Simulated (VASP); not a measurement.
# Te2Mo with r2SCAN: from relaxation to properties, part 4 of 6

Aim: relax Te2Mo with r2SCAN, compute its properties on that cell and hold them against experiment. The start is a cell from a database of measured crystal structures.

VASP 6.6.1, plane waves and PAW; the level of theory is named at each step.

So far, gap on the k-mesh (eV): step 2 (full relaxation (r2SCAN)) 1.03; step 3 (second relaxation) 1.04; step 6 (total and projected DOS (r2SCAN)) 1.03. The relaxed cell has a = 3.559, c = 14.581 Å (conventional setting).

## Step 7: Zone-centre phonons (r2SCAN)

Level of this step: r2SCAN; plane waves and PAW (Te, Mo_sv) (VASP).

Zone-centre modes test whether the atoms sit at a minimum within this cell. IBRION = 6 takes the force constants from differences of forces between displaced cells, so the forces must be tight.

Contents of INCAR:

```
SYSTEM = Te2Mo
PREC = Accurate
ENCUT = 400
EDIFF = 1E-08
NELM = 100
ISMEAR = 0
SIGMA = 0.05
LREAL = .FALSE.
ALGO = Normal
METAGGA = R2SCAN
LASPH = .TRUE.
NBANDS = 32
LORBIT = 11
LWAVE = .FALSE.
LCHARG = .FALSE.
KPAR = 4
IBRION = 6
NFREE = 2
POTIM = 0.015
ISIF = 2
NSW = 1
```

Contents of POSCAR:

```
Te2Mo
1.0
    3.5590825935      0.0000000000      0.0000000000
   -1.7795412968      3.0822559402      0.0000000000
    0.0000000000      0.0000000000     14.5810404468
Te Mo
4 2
Direct
    0.3333333333      0.6666666667      0.6270511572
    0.6666666667      0.3333333333      0.1270511572
    0.3333333333      0.6666666667      0.8729488428
    0.6666666667      0.3333333333      0.3729488428
    0.3333333333      0.6666666667      0.2500000000
    0.6666666667      0.3333333333      0.7500000000
```

Contents of KPOINTS:

```
Automatic mesh
0
Gamma
14 14 3
0 0 0
```

Potentials, in the order of the species: Te and Mo_sv (PBE family, release 64).

On the command line:

```sh
$ mpirun -np 4 vasp_std
```

What it wrote:

```text
[... set-up lines as in an earlier step ...]
 entering main loop
       N       E                     dE             d eps       ncg     rms          rms(c)
DAV:   1     0.210607702534E+03    0.21061E+03   -0.24882E+04  3800   0.121E+03
DAV:   2    -0.152402843601E+03   -0.36301E+03   -0.35435E+03  3960   0.310E+02
DAV:   3    -0.171104809634E+03   -0.18702E+02   -0.18493E+02  3808   0.608E+01
DAV:   4    -0.171549850175E+03   -0.44504E+00   -0.44378E+00  3752   0.955E+00
DAV:   5    -0.171564594721E+03   -0.14745E-01   -0.14738E-01  4192   0.164E+00    0.235E+01
DAV:   6    -0.155787567473E+03    0.15777E+02   -0.10768E+01  3512   0.229E+01    0.858E+00
DAV:   7    -0.155733857797E+03    0.53710E-01   -0.25417E+00  3408   0.732E+00    0.474E+00
DAV:   8    -0.155671671894E+03    0.62186E-01   -0.10448E+00  3584   0.502E+00    0.371E+00
DAV:   9    -0.155663122296E+03    0.85496E-02   -0.17151E-01  3848   0.202E+00    0.106E+00
DAV:  10    -0.155658947751E+03    0.41745E-02   -0.60137E-02  3848   0.116E+00    0.485E-01
DAV:  11    -0.155658772527E+03    0.17522E-03   -0.43237E-03  3856   0.303E-01    0.403E-01
DAV:  12    -0.155658748005E+03    0.24521E-04   -0.10102E-03  3680   0.162E-01    0.108E-01
DAV:  13    -0.155658760642E+03   -0.12637E-04   -0.23691E-04  4056   0.827E-02    0.411E-02
DAV:  14    -0.155658768363E+03   -0.77204E-05   -0.45949E-05  3992   0.387E-02    0.130E-02
DAV:  15    -0.155658767857E+03    0.50548E-06   -0.33614E-06  4016   0.103E-02    0.419E-03
DAV:  16    -0.155658767894E+03   -0.36961E-07   -0.66819E-07  3920   0.374E-03    0.114E-03
DAV:  17    -0.155658767906E+03   -0.11511E-07   -0.23335E-08  2880   0.876E-04    0.107E-03
DAV:  18    -0.155658767958E+03   -0.52484E-07   -0.47993E-09  2264   0.438E-04    0.453E-04
DAV:  19    -0.155658767944E+03    0.13940E-07   -0.11484E-09  2136   0.192E-04    0.337E-04
DAV:  20    -0.155658767947E+03   -0.31359E-08   -0.21237E-09  2096   0.246E-04
   1 F= -.15565877E+03 E0= -.15565877E+03  d E =-.779949E-30
 Found     4 degrees of freedom:
 Finite differences POTIM= 0.01500 DOF=   4
 bond charge predicted
       N       E                     dE             d eps       ncg     rms          rms(c)
DAV:   1    -0.155657530816E+03    0.12371E-02   -0.10930E-01 19960   0.120E+00    0.113E-01
DAV:   2    -0.155657984165E+03   -0.45335E-03   -0.24697E-03 22792   0.223E-01    0.502E-02
DAV:   3    -0.155657994723E+03   -0.10559E-04   -0.49700E-05 25376   0.326E-02    0.259E-02
DAV:   4    -0.155658001182E+03   -0.64587E-05   -0.13743E-05 22888   0.221E-02    0.913E-03
DAV:   5    -0.155658001993E+03   -0.81096E-06   -0.16641E-06 22560   0.657E-03    0.199E-03
DAV:   6    -0.155658001973E+03    0.20140E-07   -0.21415E-07 24840   0.260E-03    0.139E-03
DAV:   7    -0.155658001984E+03   -0.11478E-07   -0.96573E-08 21920   0.167E-03    0.476E-04
DAV:   8    -0.155658001985E+03   -0.11578E-08   -0.89836E-09 12688   0.521E-04
   2 F= -.15565800E+03 E0= -.15565800E+03  d E =-.229329E-30
[...]
3 F= -.15565800E+03 E0= -.15565800E+03  d E =-.224957E-30
[...]
4 F= -.15565750E+03 E0= -.15565750E+03  d E =-.377015E-30
[...]
5 F= -.15565720E+03 E0= -.15565720E+03  d E =-.207572E-29
[...]
6 F= -.15565717E+03 E0= -.15565717E+03  d E =-.434771E-31
[...]
7 F= -.15565717E+03 E0= -.15565717E+03  d E =-.105569E-31
[...]
8 F= -.15565634E+03 E0= -.15565634E+03  d E =-.164895E-29
 Finite differences progress:
  Degree of freedom:   4/  4
  Displacement:        1/  2
  Total:               7/  8
 bond charge predicted
       N       E                     dE             d eps       ncg     rms          rms(c)
DAV:   1    -0.155614288674E+03    0.42052E-01   -0.57223E+00  4096   0.165E+01    0.627E-01
DAV:   2    -0.155656188048E+03   -0.41899E-01   -0.18727E-01  4480   0.257E+00    0.172E-01
DAV:   3    -0.155656183719E+03    0.43296E-05   -0.30534E-03  5160   0.336E-01    0.113E-01
DAV:   4    -0.155656255377E+03   -0.71658E-04   -0.66765E-04  4848   0.115E-01    0.547E-02
DAV:   5    -0.155656306168E+03   -0.50791E-04   -0.10003E-04  5352   0.550E-02    0.342E-02
DAV:   6    -0.155656331690E+03   -0.25522E-04   -0.35916E-05  4392   0.317E-02    0.260E-02
DAV:   7    -0.155656340310E+03   -0.86195E-05   -0.73838E-06  4936   0.165E-02    0.131E-02
DAV:   8    -0.155656341096E+03   -0.78650E-06   -0.22563E-06  5336   0.903E-03    0.570E-03
DAV:   9    -0.155656341111E+03   -0.14328E-07   -0.57716E-07  5080   0.423E-03    0.238E-03
DAV:  10    -0.155656341127E+03   -0.16822E-07   -0.47939E-08  4216   0.125E-03    0.129E-03
DAV:  11    -0.155656341113E+03    0.14524E-07   -0.21725E-08  3000   0.951E-04    0.267E-04
DAV:  12    -0.155656341112E+03    0.49022E-09   -0.44632E-09  2376   0.425E-04
   9 F= -.15565634E+03 E0= -.15565634E+03  d E =-.164830E-29
 Finite differences progress:
  Degree of freedom:   4/  4
  Displacement:        2/  2
  Total:               8/  8
```

Run time: 40 min. Hardware: 4 MPI ranks of Intel Xeon Platinum 8488C (Sapphire Rapids), shared host; peak memory 5.3 GiB; 2.7 h of CPU time.

From OUTCAR (step 7):

```text
   k-points           NKPTS =     48   k-points in BZ     NKDIM =     48   number of bands    NBANDS=     32

   NELECT =      52.0000    total number of electrons

 E-fermi :   7.5278

 k-point     1 :       0.0000    0.0000    0.0000
  band No.  band energies     occupation
    ...
     22       6.0594      2.00000
     23       6.0594      2.00000
     24       6.3070      2.00000
     25       6.4870      2.00000
     26       7.1449      2.00000
     27      10.1755      0.00000
     28      10.1755      0.00000
     29      10.2483      0.00000
     30      10.2483      0.00000
     31      10.4538      0.00000
    ...

  Total        0.0602301      0.0602301     -0.0020994     -0.0000000      0.0000000      0.0000000
  in kB        0.6032936      0.6032936     -0.0210291     -0.0000000      0.0000000      0.0000000
  external PRESSURE =       0.3951861 kB  Pullay stress =       0.0000000 kB

 POSITION                                       TOTAL-FORCE (eV/Angst)
 -----------------------------------------------------------------------------------
     -0.00000      2.05484      9.14306         0.000000     -0.000000      0.010561
      1.77954      1.02742      1.85254         0.000000      0.000000     -0.154583
     -0.00000      2.05484     12.72850         0.000000      0.000000     -0.008315
      1.77954      1.02742      5.43798         0.000000      0.000000     -0.167012
     -0.00000      2.05484      3.63026        -0.000000     -0.000000      0.323531
      1.77954      1.02742     10.93578        -0.000000      0.000000     -0.004182
 -----------------------------------------------------------------------------------
    total drift:                                0.000000      0.000000      0.000456

  FREE ENERGIE OF THE ION-ELECTRON SYSTEM (eV)
  ---------------------------------------------------
  free  energy   TOTEN  =      -155.6563411123 eV

  energy  without entropy=     -155.6563411123  energy(sigma->0) =     -155.65634111

 Eigenvectors and eigenvalues of the dynamical matrix
 ----------------------------------------------------

   1 f  =    8.737218 THz    54.897560 2PiTHz  291.442221 cm-1    36.134214 meV
             X         Y         Z           dx          dy          dz
     -0.000000  2.054837  9.143058    -0.000000   -0.000000   -0.261400
      1.779541  1.027419  1.852538     0.000000   -0.000000    0.261400
     -0.000000  2.054837 12.728502    -0.000000   -0.000000   -0.261400
      1.779541  1.027419  5.437982     0.000000   -0.000000    0.261400
     -0.000000  2.054837  3.645260     0.000000   -0.000000   -0.602777
      1.779541  1.027419 10.935780    -0.000000    0.000000    0.602777

   2 f  =    8.637923 THz    54.273673 2PiTHz  288.130109 cm-1    35.723565 meV
             X         Y         Z           dx          dy          dz
     -0.000000  2.054837  9.143058    -0.000000    0.000000    0.261284
      1.779541  1.027419  1.852538     0.000000    0.000000    0.261284
     -0.000000  2.054837 12.728502    -0.000000    0.000000    0.261284
      1.779541  1.027419  5.437982     0.000000    0.000000    0.261284
     -0.000000  2.054837  3.645260     0.000000    0.000000   -0.602878
      1.779541  1.027419 10.935780    -0.000000   -0.000000   -0.602878

   3 f  =    7.064557 THz    44.387923 2PiTHz  235.648270 cm-1    29.216649 meV
             X         Y         Z           dx          dy          dz
     -0.000000  2.054837  9.143058     0.086861   -0.246061    0.000000
      1.779541  1.027419  1.852538    -0.086861    0.246061   -0.000000
     -0.000000  2.054837 12.728502     0.086861   -0.246061   -0.000000
      1.779541  1.027419  5.437982    -0.086861    0.246061   -0.000000
     -0.000000  2.054837  3.645260     0.200782   -0.568775   -0.000000
      1.779541  1.027419 10.935780    -0.200782    0.568775   -0.000000

   4 f  =    7.064557 THz    44.387923 2PiTHz  235.648270 cm-1    29.216649 meV
             X         Y         Z           dx          dy          dz
[...]
1.779541  1.027419  5.437982    -0.000000    0.000000    0.500000
     -0.000000  2.054837  3.645260     0.000000    0.000000    0.000000
      1.779541  1.027419 10.935780     0.000000    0.000000    0.000000

   8 f  =    5.202509 THz    32.688330 2PiTHz  173.537031 cm-1    21.515840 meV
             X         Y         Z           dx          dy          dz
     -0.000000  2.054837  9.143058    -0.000000   -0.000000    0.500000
      1.779541  1.027419  1.852538     0.000000    0.000000   -0.500000
     -0.000000  2.054837 12.728502    -0.000000    0.000000   -0.500000
      1.779541  1.027419  5.437982     0.000000   -0.000000    0.500000
     -0.000000  2.054837  3.645260    -0.000000    0.000000    0.000000
      1.779541  1.027419 10.935780     0.000000   -0.000000   -0.000000

   9 f  =    3.548337 THz    22.294860 2PiTHz  118.359786 cm-1    14.674737 meV
             X         Y         Z           dx          dy          dz
     -0.000000  2.054837  9.143058    -0.166437    0.471486    0.000000
      1.779541  1.027419  1.852538    -0.166437    0.471486    0.000000
     -0.000000  2.054837 12.728502     0.166437   -0.471486   -0.000000
      1.779541  1.027419  5.437982     0.166437   -0.471486   -0.000000
     -0.000000  2.054837  3.645260     0.000000    0.000000    0.000000
      1.779541  1.027419 10.935780     0.000000   -0.000000    0.000000

  10 f  =    3.548337 THz    22.294860 2PiTHz  118.359786 cm-1    14.674737 meV
             X         Y         Z           dx          dy          dz
     -0.000000  2.054837  9.143058     0.471486    0.166437   -0.000000
      1.779541  1.027419  1.852538     0.471486    0.166437   -0.000000
     -0.000000  2.054837 12.728502    -0.471486   -0.166437   -0.000000
      1.779541  1.027419  5.437982    -0.471486   -0.166437    0.000000
     -0.000000  2.054837  3.645260    -0.000000    0.000000   -0.000000
      1.779541  1.027419 10.935780    -0.000000   -0.000000   -0.000000

  11 f  =    3.516914 THz    22.097423 2PiTHz  117.311629 cm-1    14.544782 meV
             X         Y         Z           dx          dy          dz
     -0.000000  2.054837  9.143058     0.166440   -0.471485    0.000000
      1.779541  1.027419  1.852538    -0.166440    0.471485    0.000000
     -0.000000  2.054837 12.728502    -0.166440    0.471485   -0.000000
      1.779541  1.027419  5.437982     0.166440   -0.471485   -0.000000
     -0.000000  2.054837  3.645260     0.000000    0.000000   -0.000000
      1.779541  1.027419 10.935780    -0.000000    0.000000   -0.000000

  12 f  =    3.516914 THz    22.097423 2PiTHz  117.311629 cm-1    14.544782 meV
             X         Y         Z           dx          dy          dz
     -0.000000  2.054837  9.143058    -0.471485   -0.166440    0.000000
      1.779541  1.027419  1.852538     0.471485    0.166440    0.000000
     -0.000000  2.054837 12.728502     0.471485    0.166440    0.000000
      1.779541  1.027419  5.437982    -0.471485   -0.166440   -0.000000
     -0.000000  2.054837  3.645260    -0.000000    0.000000    0.000000
      1.779541  1.027419 10.935780     0.000000   -0.000000    0.000000

  13 f  =    0.821896 THz     5.164127 2PiTHz   27.415513 cm-1     3.399089 meV
             X         Y         Z           dx          dy          dz
     -0.000000  2.054837  9.143058    -0.000000   -0.000000    0.426228
      1.779541  1.027419  1.852538     0.000000    0.000000   -0.426228
     -0.000000  2.054837 12.728502    -0.000000   -0.000000    0.426228
      1.779541  1.027419  5.437982     0.000000    0.000000   -0.426228
     -0.000000  2.054837  3.645260     0.000000    0.000000   -0.369675
      1.779541  1.027419 10.935780    -0.000000   -0.000000    0.369675
    [... 42 further lines ...]
      1.779541  1.027419  5.437982    -0.319613    0.281950    0.000000
     -0.000000  2.054837  3.645260    -0.277267    0.244594    0.000000
      1.779541  1.027419 10.935780    -0.277267    0.244594    0.000000

 ELASTIC MODULI CONTR FROM IONIC RELAXATION (kBar)
 Direction    XX          YY          ZZ          XY          YZ          ZX
 --------------------------------------------------------------------------------
 XX        -275.3246   -161.3751   -602.7949      0.0000     -0.0000     -0.0000
 YY        -161.3751   -275.3246   -602.7949      0.0000      0.0000     -0.0000
 ZZ        -602.7949   -602.7949  -1664.1263      0.0000     -0.0000     -0.0000
 XY           0.0000      0.0000      0.0000    -56.9748     -0.0000      0.0000
 YZ          -0.0000      0.0000     -0.0000     -0.0000   -761.3443      0.0000
 ZX          -0.0000     -0.0000     -0.0000      0.0000      0.0000   -761.3430
 --------------------------------------------------------------------------------

[... 8 parts as in an earlier step ...]

[... 8 further parts left out ...]
```

The last energy, forces, stress and levels in OUTCAR belong to the last displaced cell, not to the cell of POSCAR.

This step gave:

```
bands                     : 32
irreducible k-points      : 48
pressure of the cell      : 0.03340 GPa
largest force of the cell : 0.009463 eV/Å
```

Transverse limit, no LO-TO splitting. Modes at Γ, with each element's share of the kinetic energy:

| mode | frequency (cm⁻¹) | symmetry | Te % | Mo % |
| --- | --- | --- | --- | --- |
| 1 | 0.0 | acoustic | 73 | 27 |
| 2 | 0.0 | acoustic | 73 | 27 |
| 3 | 0.0 | acoustic | 73 | 27 |
| 4 | 18.3 | E2g | 73 | 27 |
| 5 | 18.3 | E2g | 73 | 27 |
| 6 | 27.4 | Bg | 73 | 27 |
| 7 | 117.3 | E2u | 100 | 0 |
| 8 | 117.3 | E2u | 100 | 0 |
| 9 | 118.4 | E1g | 100 | 0 |
| 10 | 118.4 | E1g | 100 | 0 |
| 11 | 173.5 | Bu | 100 | 0 |
| 12 | 175.5 | A1g | 100 | 0 |
| 13 | 235.6 | E1u | 27 | 73 |
| 14 | 235.6 | E1u | 27 | 73 |
| 15 | 235.6 | E2g | 27 | 73 |
| 16 | 235.6 | E2g | 27 | 73 |
| 17 | 288.1 | A2u | 27 | 73 |
| 18 | 291.4 | Bg | 27 | 73 |

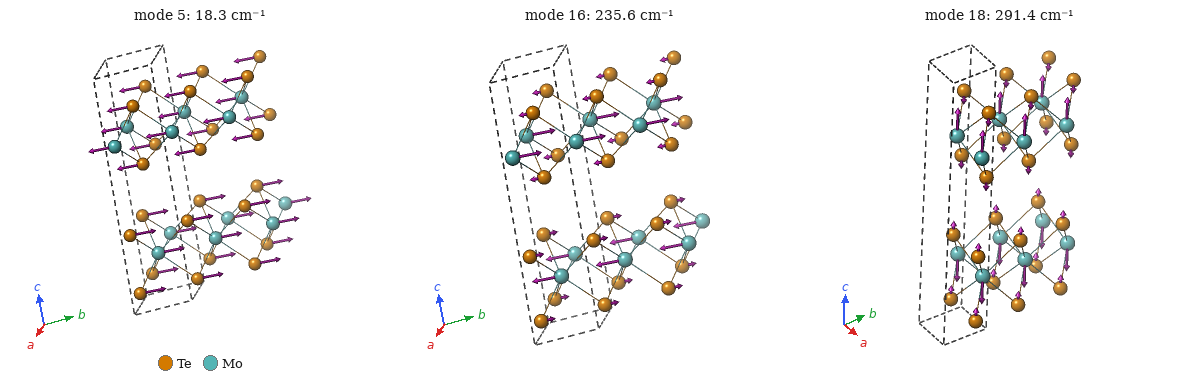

Displacement patterns of modes 5, 16 and 18 at Γ; arrows are exaggerated. 2×3×1 cells are drawn.

The three acoustic modes come out at zero, and all others are real. By the characters of their eigenvectors the optical modes sort into (cm⁻¹) Raman active: E2g 18, E1g 118, A1g 175, E2g 236; infrared active: E1u 236, A2u 288; silent: Bg 27, E2u 117, Bu 174, Bg 291. B labels carry no number here, since it depends on the setting of the axes. With a centre of inversion no mode is active in both.

[end of part 4 of 6]

[Lines on the potential files, build, host, timing and source positions are cut from VASP's logs without a mark.]

[Logs are printed without paths, hosts, clocks, repeated set-up lines and the standing remarks that a program may print on its own settings, such as how far it seeks lower states.]

[Hosts, paths, dates, database ids (printed as entryN), source tags and the programs' standing remarks are cut or masked in the printed files.]

[A measured line is paired with the nearest computed mode of its activity, which favours agreement.]

[In band tables of VASP the shares of atoms and orbitals are scaled to a sum of 1 inside the atoms' spheres.]
